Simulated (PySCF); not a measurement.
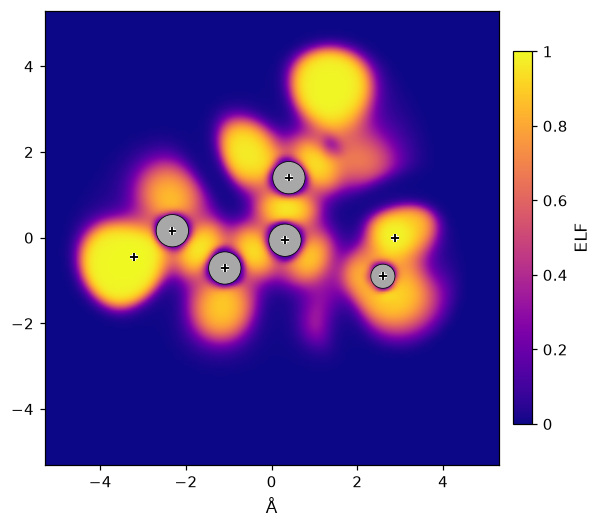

The electron localisation function on a plane through atoms (crosses mark nuclei in the plane; grey discs cover the cores).

Theory: PySCF, PBE0/pcSseg-1, SCF density, gas phase, non-relativistic.

Candidates:
A. C$_{6}$H$_{12}$OSi
B. C$_{4}$H$_{12}$BN (SMILES CCBN(C)C)
C. C$_{5}$H$_{13}$N$_{2}$PSi (SMILES CC[C@H](C#N)CN[SiH2]P)

> Which candidate gave the map?

Candidate A: C$_{6}$H$_{12}$OSi on the plane of atoms C2, C3 and C7, which holds C, O and H. O–H (0.96 Å): the ELF climbs to about 1 towards the hydrogen, as it does in any bond to H: an ordinary covalent bond to hydrogen.

Time and hardware: 3 timed runs behind this (PBE0/pcSseg-1 NMR shielding; inputs of 18 to 22 atoms) took 22 to 69 s of wall time each, on one thread of Arm Neoverse V1 or Arm Neoverse V2. The hosts were shared, so the times are rough.
